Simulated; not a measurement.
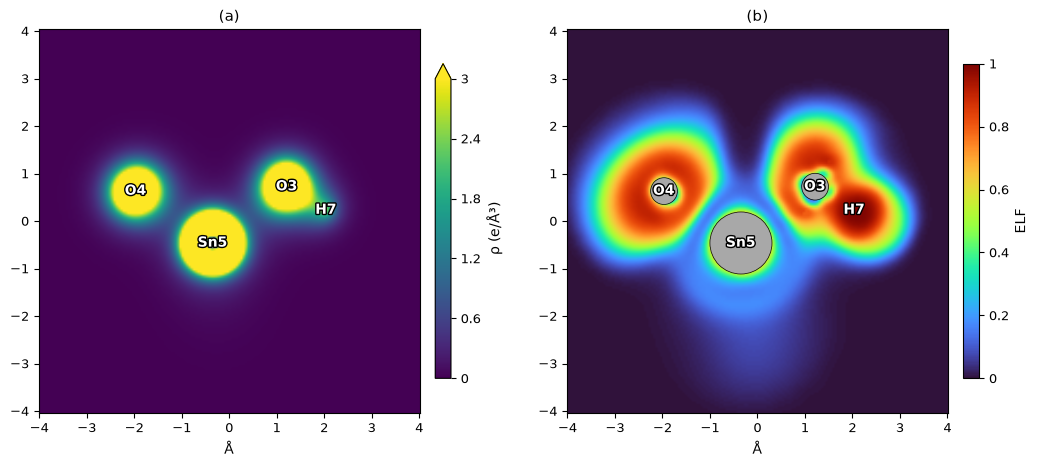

The picture shows: BrH$_{3}$O$_{3}$Sn. (a) electron density; (b) ELF on the plane of atoms Sn5, O3 and H7. Grey discs cover the atomic cores in the ELF map.

Geometry: PBE0-D4/def2-SVP; core potentials replace the inner electrons of Sn.

Theory: isolated molecule in a Gaussian basis; Kohn-Sham density functional theory, functional PBE0.

```xyz
8

Br   -2.0135    1.6394   -0.5546
O     0.2764   -1.2202   -0.5101
O    -1.0710   -0.4793    2.2753
O     1.2457    1.3560    1.0853
Sn   -0.3155    0.2632    0.6261
H     0.6318   -0.9103   -1.3528
H    -1.8893   -0.9645    2.1107
H     0.9985    2.1502    1.5755
```

What do the fields say about this system?

Answer.
- Atoms in the plane: O, Sn and H.
- Sn–O (1.96 Å): the density is about 0.85 e/Å³ at the midpoint; the ELF peaks at about 0.80 in the valence shell of O, 0.6 Å from its nucleus, and drops to about 0.15 between the two atoms.
- O–H (0.97 Å): ρ at the midpoint is about 3.7 e/Å³; the ELF climbs to about 1 towards the hydrogen, as it does in any bond to H (an ordinary covalent bond to hydrogen).
- The ELF also peaks beside O4 and O3, away from the bonds: lone-pair regions.

Time and hardware: the run behind this (8 atoms in its input) took 9.3 s of wall time on 2 threads of Intel Xeon Gold 6455B (Sapphire Rapids). Command: `dft run input.yaml --threads 2 --pin off --max-ram 5220MiB --events-out events.jsonl --progress --plain --runs-dir runs`. The host was shared with other jobs. The program was a development build.
